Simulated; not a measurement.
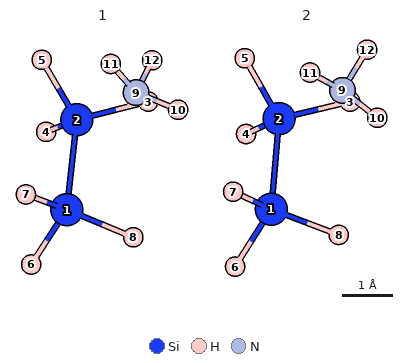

Two geometries of Si$_{2}$NH$_{9}$, drawn at one scale. One is the start of a relaxation, the other its converged end. Style: ball-and-stick. Shown from a free direction.

Method: RKS PBE-D4/def2-SVP. Set-up: no spin polarisation; force threshold 0.03 eV/Å; at most 50 steps.

Question: Which of the two is the end point?

Answer: Structure 2 is the relaxed one. The run was meant to prepare an end point of a later path (reaction) calculation, from a guessed geometry; whether the relaxed structure still is that end point isn't judged here. After 5 geometry steps the energy has fallen by 0.116 eV. Largest force component: 1.1 eV/Å at the start, 0.023 eV/Å at the end. H12 moves most after the best rigid fit: 0.46 Å. Largest moves by element: H 0.46 Å, Si 0.13 Å, N 0.07 Å. Some distances before and after: Si1–Si2 2.258 → 2.348 Å, N9–H12 1.042 → 1.029 Å. Cost: 8.9 s on 2 threads of Arm Neoverse V2, on a shared host, peak memory 0.13 GiB.

Limits of the set-up: the start holds two separate molecules, 2.3 Å apart at their closest, whose relative position is a soft coordinate.
